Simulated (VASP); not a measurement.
# A slab model of KNbO3 (001), KO below and NbO2 above, 3 units

Wanted: how KNbO3 (001), KO below and NbO2 above, 3 units relaxes, and what it costs to take an electron out.

Calculated with VASP 6.6.1; PBE; plane waves and PAW (K_pv, O, Nb_pv).

**1. The starting structure**

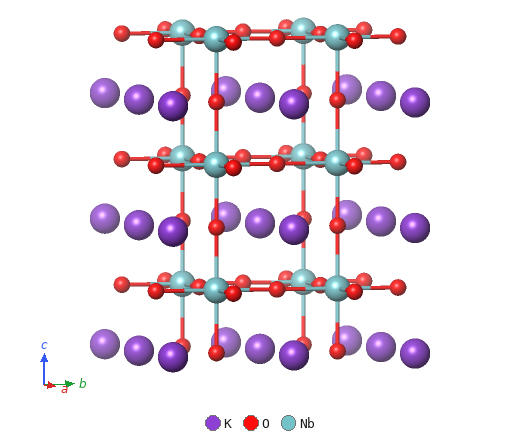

The starting structure, seen from the side, with the c axis up (potassium purple, oxygen red, niobium teal). 2×2×1 cells are drawn. Some periodic images of atoms are drawn too.

The cell holds 15 atoms: 3 K, 9 O and 3 Nb. Cell: a = 4.020 Å, b = 4.020 Å, c = 28.050 Å, α = 90.0°, β = 90.0°, γ = 90.0°. It derives from KNbO3 (perovskite KNbO3). Vacuum lies along c.

**2. Surface relaxation**

All atoms relax at the fixed cell.

INCAR

```
SYSTEM = KNbO3
PREC = Normal
ENCUT = 400
EDIFF = 1E-05
NELM = 120
ISMEAR = -1
SIGMA = 0.03
LREAL = Auto
ALGO = Fast
GGA = PE
NBANDS = 69
LASPH = .TRUE.
LORBIT = 11
LWAVE = .FALSE.
LCHARG = .FALSE.
KPAR = 4
IBRION = 2
NSW = 40
ISIF = 2
EDIFFG = -0.03
POTIM = 0.4
MAXMIX = 40
IDIPOL = 3
LDIPOL = .TRUE.
DIPOL = 0.5 0.5 0.507
```

POSCAR

```
KNbO3
1.0
    4.0200000000      0.0000000000      0.0000000000
    0.0000000000      4.0200000000      0.0000000000
    0.0000000000      0.0000000000     28.0500000000
K O Nb
3 9 3
Direct
    0.0000000000      0.0000000000      0.3208556150
    0.0000000000      0.0000000000      0.4641711230
    0.0000000000      0.0000000000      0.6074866310
    0.5000000000      0.5000000000      0.3208556150
    0.0000000000      0.5000000000      0.3925133690
    0.5000000000      0.0000000000      0.3925133690
    0.5000000000      0.5000000000      0.4641711230
    0.0000000000      0.5000000000      0.5358288770
    0.5000000000      0.0000000000      0.5358288770
    0.5000000000      0.5000000000      0.6074866310
    0.0000000000      0.5000000000      0.6791443850
    0.5000000000      0.0000000000      0.6791443850
    0.5000000000      0.5000000000      0.3925133690
    0.5000000000      0.5000000000      0.5358288770
    0.5000000000      0.5000000000      0.6791443850
```

KPOINTS

```
Automatic mesh
0
Gamma
8 8 1
0 0 0
```

Potentials, in the order of the species: K_pv, O and Nb_pv (PBE family, release 64).

On the command line:

```bash
$ mpirun -np 4 vasp_std
```

What it wrote:

```text
[banner, memory and clock lines left out]
running    4 mpi-ranks, on    1 nodes
[...]
LDA part: xc-table for (Slater+PW92), standard interpolation
 POSCAR, INCAR and KPOINTS ok, starting setup
[...]
entering main loop
       N       E                     dE             d eps       ncg     rms          rms(c)
DAV:   1     0.116670290410E+04    0.11667E+04   -0.44668E+04  2214   0.115E+03
DAV:   2     0.472546234491E+02   -0.11194E+04   -0.10831E+04  2802   0.489E+02
DAV:   3    -0.136926219034E+03   -0.18418E+03   -0.18198E+03  3164   0.171E+02
DAV:   4    -0.143349744095E+03   -0.64235E+01   -0.64031E+01  3244   0.403E+01
[...]
RMM:  35    -0.111609615078E+03   -0.34518E-04   -0.17547E-05  1327   0.284E-02    0.382E-02
RMM:  36    -0.111609639510E+03   -0.24432E-04   -0.94323E-06  1289   0.143E-02    0.503E-02
RMM:  37    -0.111609645650E+03   -0.61403E-05   -0.35859E-06  1241   0.133E-02
   1 F= -.11160965E+03 E0= -.11159559E+03  d E =-.111610E+03
[... from here on, the cycles between the ionic steps are left out ...]
   2 F= -.11304903E+03 E0= -.11304903E+03  d E =-.143939E+01
[...]
|     The electronic self-consistency was not achieved in the given           |
   4 F= -.11315110E+03 E0= -.11315110E+03  d E =-.154145E+01
   7 F= -.11333642E+03 E0= -.11333642E+03  d E =-.962271E-01
  10 F= -.11340208E+03 E0= -.11340208E+03  d E =-.636826E-01
  13 F= -.11344471E+03 E0= -.11344471E+03  d E =-.225880E-01
  16 F= -.11349844E+03 E0= -.11349844E+03  d E =-.763118E-01
  19 F= -.11355513E+03 E0= -.11355513E+03  d E =-.566934E-01
  22 F= -.11358009E+03 E0= -.11358009E+03  d E =-.227779E-01
  25 F= -.11360032E+03 E0= -.11360032E+03  d E =-.202260E-01
  28 F= -.11363069E+03 E0= -.11363069E+03  d E =-.129856E-01
  31 F= -.11363589E+03 E0= -.11363589E+03  d E =-.205356E-02
  34 F= -.11364081E+03 E0= -.11364081E+03  d E =-.696927E-02
  37 F= -.11364436E+03 E0= -.11364436E+03  d E =-.608224E-03
  39 F= -.11364541E+03 E0= -.11364541E+03  d E =-.603717E-03
  40 F= -.11364638E+03 E0= -.11364638E+03  d E =-.157683E-02
[...]
opt :   1.1754  next Energy=  -113.646405 (dE=-0.160E-02)
```

Wall time 18 min (4 MPI ranks of Intel Xeon 6975P-C (Granite Rapids), shared host); peak memory 1.6 GiB.

Lines that name or quote the potential files are left out of all logs, and their timing lines are given in words.

OUTCAR, selected parts (step 2):

```text
 dipolmoment           0.000000      0.000000      0.249430 electrons x Angstroem

 k-point     1 :       0.0000    0.0000    0.0000
  band No.  band energies     occupation
    ...
     50      -3.4073      2.00000
     51      -3.3978      2.00000
     52      -3.3978      2.00000
     53      -2.8124      2.00000
     54      -2.8124      2.00000
     55      -1.1906      0.00001
     56      -1.0948      0.00000
     57      -0.6599      0.00000
     58       0.1229      0.00000
     59       0.1229      0.00000
    ...

  Total       -7.4367591     -7.4367591     -4.4506392      0.0000000      0.0000000      0.0000000
  in kB      -26.2850813    -26.2850813    -15.7306983      0.0000000      0.0000000      0.0000000
  external PRESSURE =     -22.7669536 kB  Pullay stress =       0.0000000 kB

 POSITION                                       TOTAL-FORCE (eV/Angst)
 -----------------------------------------------------------------------------------
      0.00000      0.00000      8.65692         0.000000      0.000000     -0.022576
      0.00000      0.00000     12.88996        -0.000000      0.000000     -0.025375
      0.00000      0.00000     17.15922        -0.000000      0.000000      0.004327
      2.01000      2.01000      8.81953         0.000000      0.000000     -0.058645
      0.00000      2.01000     10.87487        -0.000000      0.000000     -0.012494
      2.01000      0.00000     10.87487        -0.000000      0.000000     -0.012494
      2.01000      2.01000     13.05797        -0.000000      0.000000     -0.024624
      0.00000      2.01000     15.12783         0.000000      0.000000     -0.006618
      2.01000      0.00000     15.12783        -0.000000      0.000000     -0.006618
      2.01000      2.01000     17.28950         0.000000      0.000000     -0.036491
      0.00000      2.01000     19.40200        -0.000000      0.000000      0.027894
      2.01000      0.00000     19.40200        -0.000000      0.000000      0.027894
      2.01000      2.01000     10.66778         0.000000     -0.000000     -0.009769
      2.01000      2.01000     14.91167        -0.000000      0.000000      0.106750
      2.01000      2.01000     19.12804        -0.000000     -0.000000      0.048840
 -----------------------------------------------------------------------------------
    total drift:                               -0.000000      0.000000      0.036334

  FREE ENERGIE OF THE ION-ELECTRON SYSTEM (eV)
  ---------------------------------------------------
  free  energy   TOTEN  =      -113.6463845895 eV

  energy  without entropy=     -113.6463845056  energy(sigma->0) =     -113.64638455

 vacuum level on the upper side and lower side of the slab         3.404         0.564

[... 19 further parts left out ...]
[key lines of the parts left out:]
E-fermi :  -1.5712
```

CONTCAR:

```
KNbO3
   1.00000000000000
     4.0199999999999996    0.0000000000000000    0.0000000000000000
     0.0000000000000000    4.0199999999999996    0.0000000000000000
     0.0000000000000000    0.0000000000000000   28.0500000000000007
  K               O               Nb
     3     9     3
Direct
     0.0000000000000000    0.0000000000000000    0.3086246662363998
     0.0000000000000000    0.0000000000000000    0.4595350274022386
     0.0000000000000000    0.0000000000000000    0.6117368913340994
     0.5000000000000000    0.5000000000000000    0.3144216920528556
     0.0000000000000000    0.5000000000000000    0.3876958974282307
     0.5000000000000000    0.0000000000000000    0.3876958974282307
     0.5000000000000000    0.5000000000000000    0.4655247833817292
     0.0000000000000000    0.5000000000000000    0.5393167486785885
     0.5000000000000000    0.0000000000000000    0.5393167486785885
     0.5000000000000000    0.5000000000000000    0.6163814731885060
     0.0000000000000000    0.5000000000000000    0.6916935824892618
     0.5000000000000000    0.0000000000000000    0.6916935824892618
     0.5000000000000000    0.5000000000000000    0.3803129217856850
     0.5000000000000000    0.5000000000000000    0.5316102682403542
     0.5000000000000000    0.5000000000000000    0.6819264501859704
```

The steps of the relaxation (22 of 40):

```
step  energy less that of the first step (eV)  largest force (eV/Å)
   1                                   0.0000                4.0021
   3                                  -1.5410                1.3808
   5                                  -1.5471                3.9401
   7                                  -1.7268                1.3467
   8                                  -1.7288                1.8213
  10                                  -1.7924                0.7631
  12                                  -1.8125                0.6872
  14                                  -1.8788                0.7682
  16                                  -1.8888                1.2495
  18                                  -1.9317                0.8051
  20                                  -1.9477                0.7318
  21                                  -1.9572                0.5235
  23                                  -1.9824                0.5368
  25                                  -1.9907                1.0493
  27                                  -2.0202                0.2813
  29                                  -2.0236                0.1567
  31                                  -2.0262                0.2864
  33                                  -2.0287                0.6166
  34                                  -2.0312                0.3589
  36                                  -2.0341                0.1051
  38                                  -2.0352                0.1362
  40                                  -2.0367                0.1067
```

The atoms that moved most (Å):

```
atom     dx     dy      dz  length
 O11  0.000  0.000   0.352   0.352
 O12  0.000  0.000   0.352   0.352
  K1  0.000  0.000  -0.343   0.343
Nb13  0.000  0.000  -0.342   0.342
 O10  0.000  0.000   0.250   0.250
  O4  0.000  0.000  -0.180   0.180
  O6  0.000  0.000  -0.135   0.135
  O5  0.000  0.000  -0.135   0.135
```

Final coordinates:

```xyz
15
Lattice="4.0200 0.0000 0.0000 0.0000 4.0200 0.0000 0.0000 0.0000 28.0500" Properties=species:S:1:pos:R:3
K     0.0000    0.0000    8.6569
K     0.0000    0.0000   12.8900
K     0.0000    0.0000   17.1592
O     2.0100    2.0100    8.8195
O     0.0000    2.0100   10.8749
O     2.0100    0.0000   10.8749
O     2.0100    2.0100   13.0580
O     0.0000    2.0100   15.1278
O     2.0100    0.0000   15.1278
O     2.0100    2.0100   17.2895
O     0.0000    2.0100   19.4020
O     2.0100    0.0000   19.4020
Nb    2.0100    2.0100   10.6678
Nb    2.0100    2.0100   14.9117
Nb    2.0100    2.0100   19.1280
```

The run used up its steps with a largest force of 0.11 eV/Å at its last finished step, so it is continued.

(Continued in part 2 of 5.)

[Lines on the potential files, build, host, timing and source positions are cut from VASP's logs without a mark.]

[Logs are printed without paths, hosts, clocks, repeated set-up lines and the standing remarks that a program may print on its own settings, such as how far it seeks lower states.]

[Hosts, paths, dates, database ids (printed as entryN), source tags and the programs' standing remarks are cut or masked in the printed files.]

[Runs that stopped without an error message from VASP are left out.]

[In band tables of VASP the shares of atoms and orbitals are scaled to a sum of 1 inside the atoms' spheres.]
